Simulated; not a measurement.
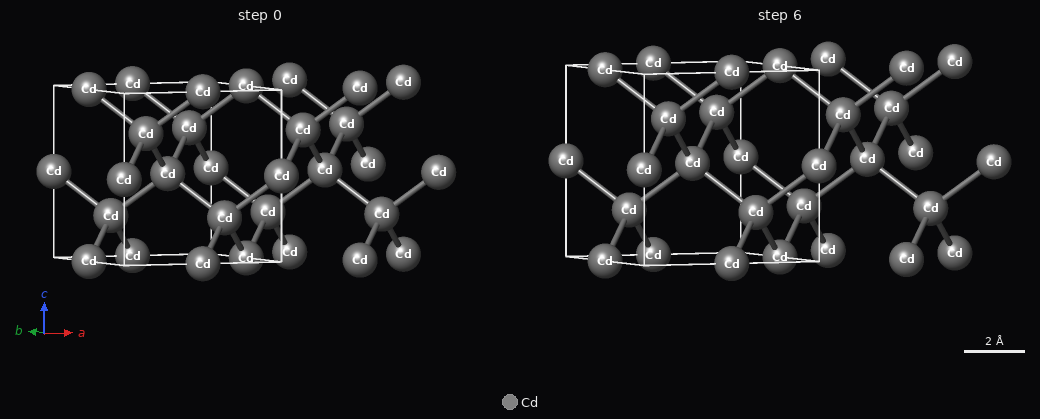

The structure of solid Cd (built on the diamond_227 type) (coarse preliminary run) before (left) and after (right) a relaxation, at one scale.

Style: ball-and-stick. Shown: the conventional cell (4 times the calculation's cell), repeated 2 × 1 × 1 with one cell outlined, from a free direction. Lengths and directions refer to the drawn axes.

Case: diamond type (Fd-3m, No. 227).

All numbers below come from DFT PBEsol, scalar-relativistic, plane waves, PAW. Settings: plane-wave cutoff 420 eV; k-point mesh 6 × 6 × 6; occupations gaussian; smearing width 0.1 eV; no spin polarisation; cell and atoms relaxed; force threshold 0.04 eV/Å; at most 70 steps.

### Summarise the run.

No atom moves by more than 0.005 Å relative to the cell. The drawn cell changes as follows: a = b = c 5.823 → 6.477 Å (+11.2 %); the volume changes by +37.6 %. Near-neighbour distances that change, for instance: Cd–Cd 2.522 → 2.805 Å. The space group stays Fd-3m (No. 227). Over 4 accepted moves (6 points after the start) the energy falls by 0.693 eV per cell of the calculation. All forces vanish by symmetry, so only the cell relaxes. The pressure goes from 16.77 to 0.23 GPa. The SCF was repeated twice at an unchanged geometry on a basis and grid sized afresh for the cell, which shifted the energy by 12.4 meV per cell of the calculation at most.

Run time: the PBEsol cell relaxation behind this (2 atoms in its input) needed 10 s on one thread (processor not recorded). The program was a development build.
